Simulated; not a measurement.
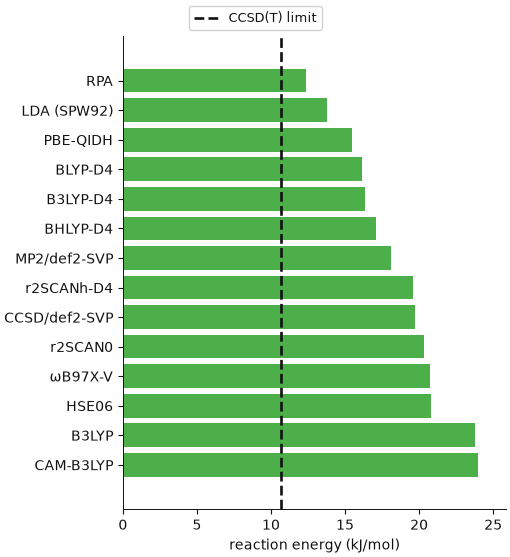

Electronic reaction energy of SnF₄ ([F][Sn]([F])([F])[F]) + CH₄O (CO) → CH₃F₃OSn (C[O][Sn]([F])([F])[F]) + HF (F) (SMILES in brackets) at several levels (functionals in def2-TZVPP unless a basis is named), isolated molecules at PBE0-D4 triple-zeta geometries, minima by their frequencies, no zero-point or thermal terms. The line is frozen-core CCSD(T) at the basis limit (MP2 extrapolated from triple and quadruple zeta, plus CCSD(T) less MP2 in a smaller set). RPA and PBE-QIDH hold a correlation term that converges slowly with the basis, so part of the distance to the limit is basis error. No dispersion term is added to PBE-QIDH, r2SCAN0, HSE06, B3LYP and CAM-B3LYP. The distance of MP2/def2-SVP and CCSD/def2-SVP to the limit includes basis error. Core potentials past Kr.

Question: What do zero-point energy and temperature add?

Answer: Zero-point change −6.2 kJ/mol; at 298.15 K and 1 bar the CCSD(T) limit plus thermal terms gives an enthalpy of reaction of 8.0 and a free energy of 3.7 kJ/mol (harmonic PBE0-D4 modes, ideal gas).

Question: Give the values.

Answer:
| level | kJ/mol | less CCSD(T) limit |
| --- | --- | --- |
| RPA | 12.3 | 1.6 |
| LDA (SPW92) | 13.8 | 3.1 |
| PBE-QIDH | 15.5 | 4.8 |
| BLYP-D4 | 16.2 | 5.5 |
| B3LYP-D4 | 16.3 | 5.6 |
| BHLYP-D4 | 17.1 | 6.4 |
| MP2/def2-SVP | 18.1 | 7.4 |
| r2SCANh-D4 | 19.6 | 8.9 |
| CCSD/def2-SVP | 19.7 | 9.0 |
| r2SCAN0 | 20.3 | 9.6 |
| ωB97X-V | 20.7 | 10.0 |
| HSE06 | 20.8 | 10.1 |
| B3LYP | 23.8 | 13.1 |
| CAM-B3LYP | 23.9 | 13.2 |
| CCSD(T) limit | 10.7 | 0.0 |

Caveats: outer-core shells are correlated without core-valence functions, which makes the correlated values less sure; spin-orbit coupling is left out, and with Sn it can shift these values.
